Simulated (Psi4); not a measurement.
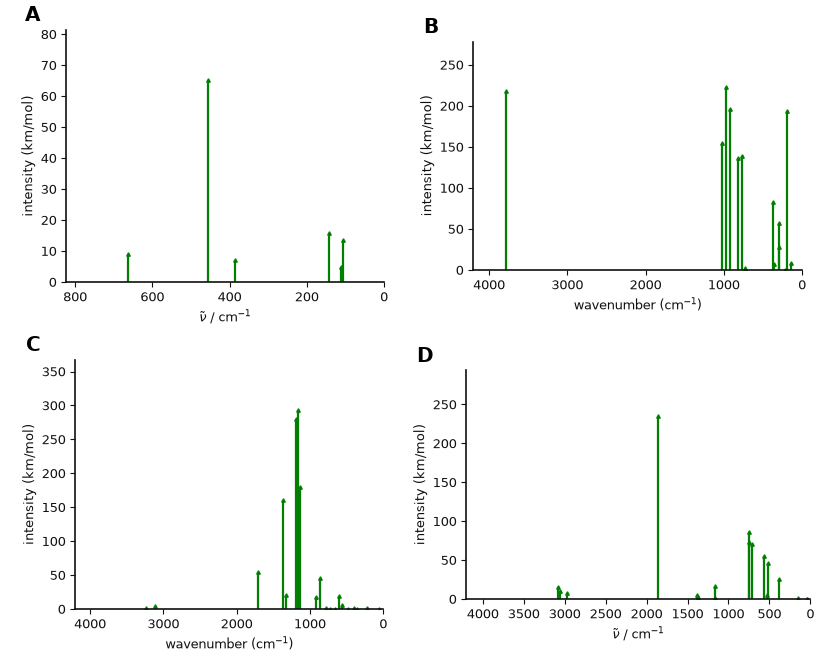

Unscaled harmonic wavenumbers and double-harmonic intensities, PBE/def2-SVP (dispersion D3(BJ)) in Psi4, at a geometry relaxed at this level, isolated molecule. Modes within 2 cm⁻¹ of each other count as one line, with their intensities summed.

**Assign the panels.**
1. C₃H₂F₄, SMILES C=C(F)C(F)(F)F
2. SiH₂O₂F₂, SMILES O[Si](O)(F)F
3. C₂H₇Ga, SMILES [CH3][GaH][CH3], singlet
4. GaOCl₂, SMILES [O][Ga]([Cl])[Cl], doublet

A: 4 (most intense lines at 454.8, 142.6 and 107.3 cm⁻¹)
B: 2 (most intense lines at 970.0, 3786.8 and 925.7 cm⁻¹)
C: 1 (most intense lines at 1158.2, 1190.9 and 1140.6 cm⁻¹)
D: 3 (most intense lines at 1860.0, 755.1 and 744.6 cm⁻¹)

Limits of at least one run: double-zeta basis.

Time and hardware: 4 timed runs behind this took 2.7 to 12 min of wall time each, on one thread of AMD EPYC 7R43 (Zen 3) or Intel Xeon Platinum 8259CL (Skylake/Cascade Lake). Shared hosts.
